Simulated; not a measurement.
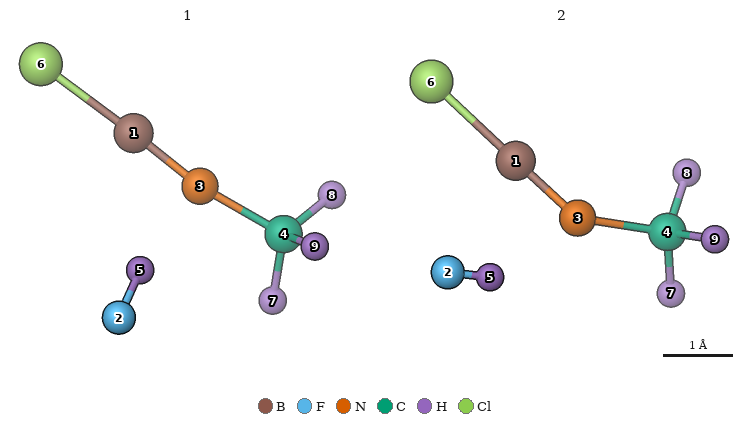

Two geometries of CH$_{4}$BClFN (started from a transition state, displaced along its imaginary mode), drawn at one scale. One is the start of a relaxation, the other its converged end. A ball-and-stick model, seen at a tilt.

Theory: RKS PBE0-D4/def2-TZVP. Set-up: force threshold 0.005 eV/Å; at most 200 steps.

Which of the two is the end point?

Answer. Structure 1 is the relaxed one. The energy falls by 109.2 kcal/mol in 12 accepted moves (13 points after the start). The largest force component goes from 37 to 0.0043 eV/Å. The line search rejected the trial step at point 8 of the run, counted from 0. F2 moves most after the best rigid fit: 0.94 Å. By element the largest moves are F 0.94 Å, N 0.53 Å, B 0.46 Å, H 0.46 Å, Cl 0.35 Å, C 0.17 Å. Some distances before and after: F2–H5 0.662 → 0.938 Å, B1–N3 1.233 → 1.241 Å, B1–Cl6 1.694 → 1.686 Å, C4–H7 1.086 → 1.093 Å. Among the angles between lasting bonds that change: B1–N3–C4 139.3° → 169.1°, N3–C4–H8 108.2° → 110.6°.

A run of the PBE0-D4/def2-TZVP calculation behind this (9 atoms in its input) took 40 s of wall time on 4 threads of Arm Neoverse V1. Launch command: `dft run in.yaml --threads 4 --pin off --events-out ev --progress --plain --max-ram 9574MiB`. The host was shared, so the time is rough. The program was a development build.
